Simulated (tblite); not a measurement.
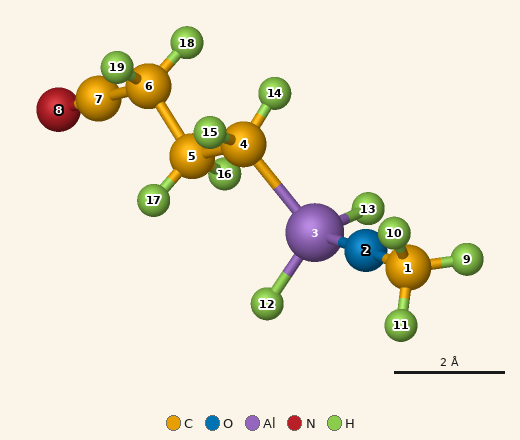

The input geometry (ball-and-stick view, seen at a tilt; atoms are numbered from 1 in the order of the input). Sticks mark near contacts. Bond lengths as drawn: Al–C 2.07 Å, Al–H 1.60 to 1.61 Å, Al–O 1.69 Å, C–C 1.43 to 1.55 Å, C–H 1.09 to 1.10 Å, C–N 1.15 Å and C–O 1.37 Å.

Frequency calculation of C5H11AlNO (charge −1)

- system: C5H11AlNO, charge −1
- method: GFN2-xTB harmonic vibrations, gas phase (tblite 0.8.0)

It belongs to a series of runs on one base structure; here: H on C replaced by CN.

Input file
```
{"job": {"kind": "ir", "xc": "GFN2-xTB", "basis": "xTB"}, "charge": -1, "multiplicity": 1}
C     -3.984357     0.713314    -0.286155
O     -2.721742     0.190614    -0.379350
Al    -1.190142    -0.494577    -0.548671
C      0.288083     0.343103     0.637754
C      1.555408    -0.182036    -0.014016
C      2.793039    -0.076622     0.910047
C      3.989589    -0.530800     0.271482
N      4.940675    -0.893796    -0.259216
H     -4.691339    -0.025604     0.120386
H     -4.006599     1.595066     0.372378
H     -4.359185     1.022870    -1.273210
H     -0.721399    -0.375827    -2.076699
H     -1.237123    -2.024473    -0.056001
H      0.219542    -0.104869     1.644483
H      0.405503     1.424150     0.814368
H      1.401987    -1.228537    -0.290791
H      1.752017     0.367810    -0.936703
H      2.624002    -0.677751     1.809415
H      2.932237     0.967216     1.212808
```

The first line tells a small driver script what to run in tblite; the rest is the geometry in Å.

Hardware: 1 CPU thread, shared host.

Run as:
```bash
OMP_NUM_THREADS=1 python <driver script> task.json out
```

Output
```
mode    cm-1     km/mol
  1      28.9      2.34
  2      40.4      1.63
  3      46.3      0.96
  4      70.6      2.59
  5     100.5      4.92
  6     112.2      3.56
  7     172.5      0.27
  8     181.1      5.01
  9     193.0      7.82
 10     302.4      3.31
 11     372.0     16.40
 12     390.3     13.31
 13     510.4      6.82
 14     525.7     69.38
 15     545.5     20.70
 16     583.6     10.57
 17     595.5     92.97
 18     743.4    740.87
 19     766.0     34.34
 20     793.5    398.86
 21     917.8     16.27
 22     969.4      8.30
 23    1021.8     32.31
 24    1050.4     61.20
 25    1082.6      0.30
 26    1153.0     72.70
 27    1159.4      0.41
 28    1160.3      0.94
 29    1201.0    287.22
 30    1225.2      0.39
 31    1255.8      0.17
 32    1280.6      5.99
 33    1305.5     51.60
 34    1431.2      3.56
 35    1432.0     10.70
 36    1447.5    660.13
 37    1492.1     11.12
 38    1507.5     97.53
 39    1508.0     12.31
 40    1510.2      0.08
 41    1516.9    136.29
 42    2376.9    518.49
 43    2814.4    150.31
 44    2832.6    109.81
 45    2836.2    118.79
 46    2849.9    134.70
 47    2880.3    150.20
 48    2922.1     17.55
 49    2940.7     22.86
 50    2948.6     85.53
 51    2974.1     61.70
```

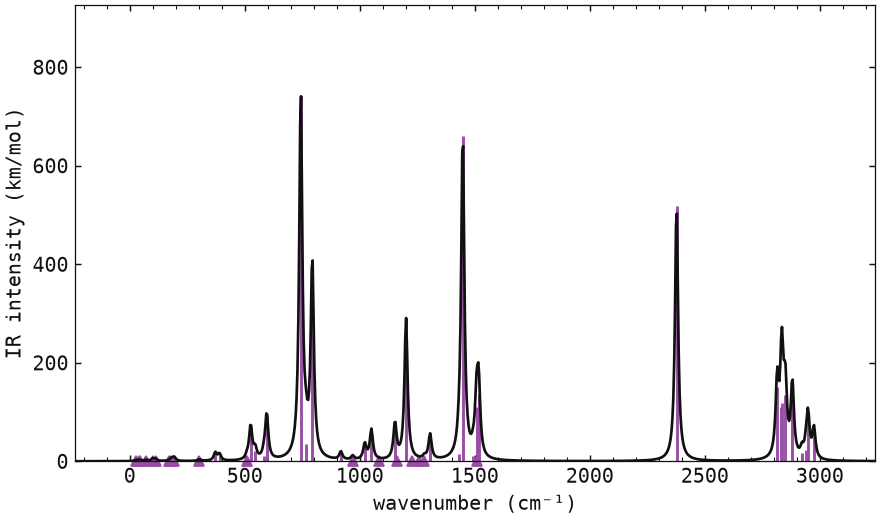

Harmonic infrared spectrum, unscaled: sticks (degenerate modes added up, dark ones marked on the axis) with a Lorentzian envelope of 16 cm⁻¹ full width, scaled to the tallest stick. 51 modes from 29 to 2974 cm⁻¹, none imaginary. The strongest line is at 743 cm⁻¹ (741 km/mol).

Key numbers

| quantity | value |
| --- | --- |
| outcome | converged |
| total energy | −670.0261 eV |
| zero-point energy | 88.7450 kcal/mol |
| wall time | 1.7 s |
| peak memory | 0.18 GiB |

Hardware used: one thread of Intel Xeon at 2.7 GHz. The machine was shared with other jobs.
